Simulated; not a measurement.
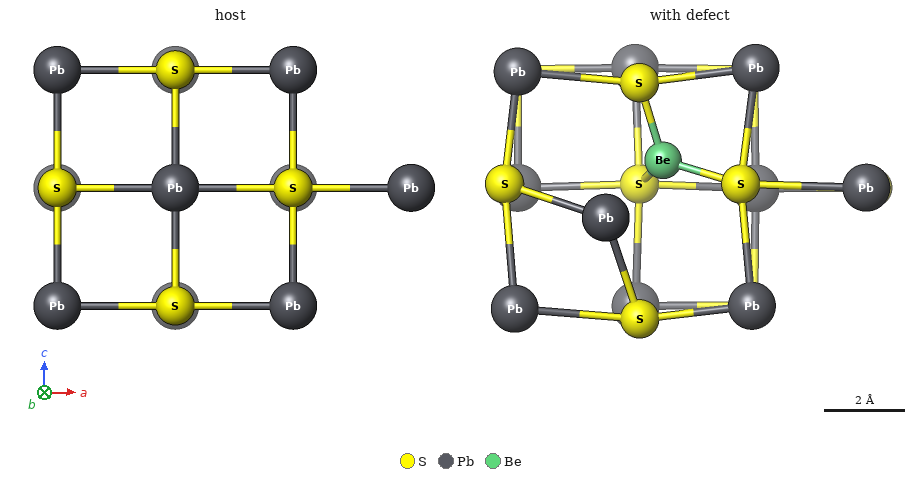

Left: perfect PbS. Right: the same region with one point defect, after relaxing the atoms in a supercell of 64 sites. The picture is a ball-and-stick view of the atoms within 5.4 Å of one point, in a slice 4.2 Å thick across the line of sight, seen along the b axis.

Method: DFT, PBEsol, PAW, plane waves. (plane-wave cutoff 420 eV; k-point mesh 1 × 1 × 1; mesh shifted by (0.25, 0.25, 0.25); no spin polarisation) Fermi-Dirac smearing of 0.01 eV. The axes drawn are those of the host's conventional cell.

What kind of defect was made?

Answer. An extra beryllium atom is put between the host's atoms (an interstitial).

The charge state of the cell is 0.

What does the relaxation do around it?

Answer. The Be atom starts with 2 Pb at 2.08 to 2.09 Å, 2 S at 2.08 to 2.09 Å around its place and ends with 3 S at 2.12 Å, 1 Pb at 2.48 Å. Of the host's atoms, a lead atom moves furthest from its site, by 1.29 Å. The Be atom itself moves 1.29 Å from where it was put.

Time and hardware: the PBEsol relaxation behind this (65 atoms in its input) took 38 s (wall time) on one NVIDIA H100 GPU, with 4 threads of AMD EPYC 7R13. The machine was shared, and the program was a development build.
